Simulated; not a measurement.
**Ligand exchange: SiH(CH3)Br2 + C2H2F2 → SiH2(CH3)Br + C2HBrF2**

Species: SiH(CH3)Br2, singlet; C2H2F2 (1,2-difluoroethene) `F/C=C/F`, singlet; SiH2(CH3)Br, singlet; C2HBrF2 `F/C=C(\F)Br`, singlet. The partners trade Br for H: Si–Br and C–H bonds give way to Si–H and C–Br.

Shapes, held fixed at every level: PBE0-D4/def2-TZVP. Programs: an electronic-structure code. Electronic energies: no zero-point or thermal term.

| level | kind | ΔE (kJ/mol) | less CCSD(T)/def2-TZVPP | core time (sum over the molecules) |
| --- | --- | --- | --- | --- |
| HF/def2-TZVPP | Hartree–Fock | +173.5 | +15.5 | – |
| r2SCAN-D4/def2-TZVPP | meta-GGA | +157.5 | -0.5 | 63 s |
| PBE0-D4/def2-TZVPP | global hybrid | +159.6 | +1.6 | 46 s |
| wB97M-V/def2-TZVPP | range-separated hybrid | +162.5 | +4.5 | 2.5 min |
| wB97X-V/def2-TZVPP | range-separated hybrid | +158.4 | +0.4 | 1.7 min |
| B2PLYP/def2-TZVPP | double hybrid | +158.7 | +0.7 | 72 s |
| MP2/def2-TZVPP | perturbation theory | +162.1 | +4.1 | – |
| CCSD(T)/def2-TZVPP | coupled cluster or CI | +158.0 | 0.0 | 31 min |

The highest level, CCSD(T)/def2-TZVPP, gives ΔE = +158.0 kJ/mol; the levels span +157.5 to +173.5. The column of differences is taken from that level and isn't an error. No measured value is set beside it here. Relativity is left out for Br unless named. Correlated rows may include outer-core shells of Br, which these sets cover unevenly. Core time is wall time times threads, on shared x86 and Arm servers, and rough.

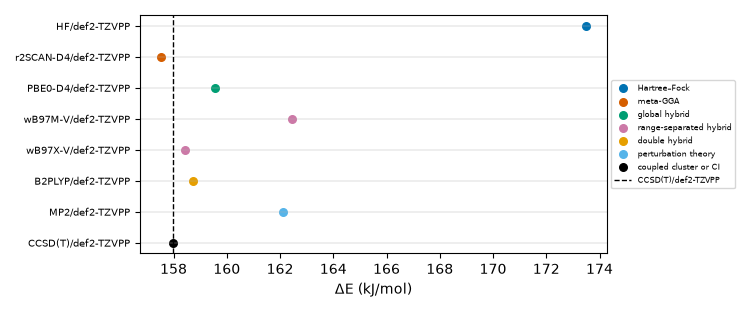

The values of the table, level by level.

Time and hardware: 27 timed runs behind this (inputs of 6 to 8 atoms) took 0.65 s to 5.3 min of wall time each (median 8.5 s), on 2 to 4 threads of Intel Xeon Platinum 8488C (where recorded). Of these: PBE0-D4/def2-TZVPP single point (4 runs), 0.65 to 7 s each; CCSD(T)/def2-TZVPP single point (4 runs), 8 s to 5.3 min each. Each time covers all that its run computed. Some hosts were shared, and the program was a development build.
